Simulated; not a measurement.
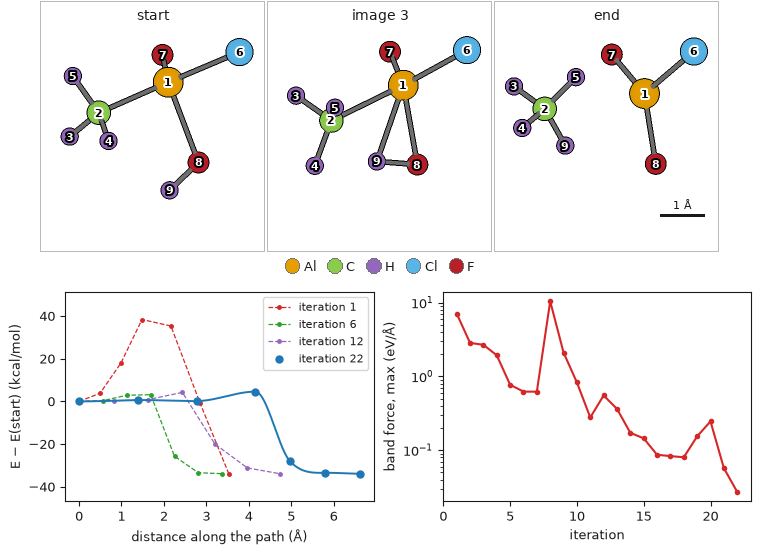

NEB run on CH₄AlClF₂. Images are numbered from 0 (start) to 6 (end). The plot follows the band through its iterations. Style: ball-and-stick. Shown at a tilt.

Theory: RKS B3LYP-D4/def2-SVP. Set-up: 5 movable images; climbing image; force threshold 0.05 eV/Å; iteration limit 60; starting path through a guess of the saddle point.

Judge this run.

The run is converged, with reservations. The band converged in 22 iterations. The largest component of the band force went from 7.1 to 0.027 eV/Å. The climbing image converged on the top of the path. Its vibrational analysis gives one imaginary mode (735i cm⁻¹), as a transition state must have. The first iteration put the highest image at 38.4 kcal/mol. The highest point, image 3, lies 4.6 kcal/mol above the start and 38.5 kcal/mol above the end; the end is at −33.9 kcal/mol relative to the start.

The run took 4.9 min on 2 threads of Intel(R) Xeon(R) Platinum 8259CL CPU @ 2.50GHz (Skylake/Cascade Lake), with other jobs on the host, peak memory 0.24 GiB.
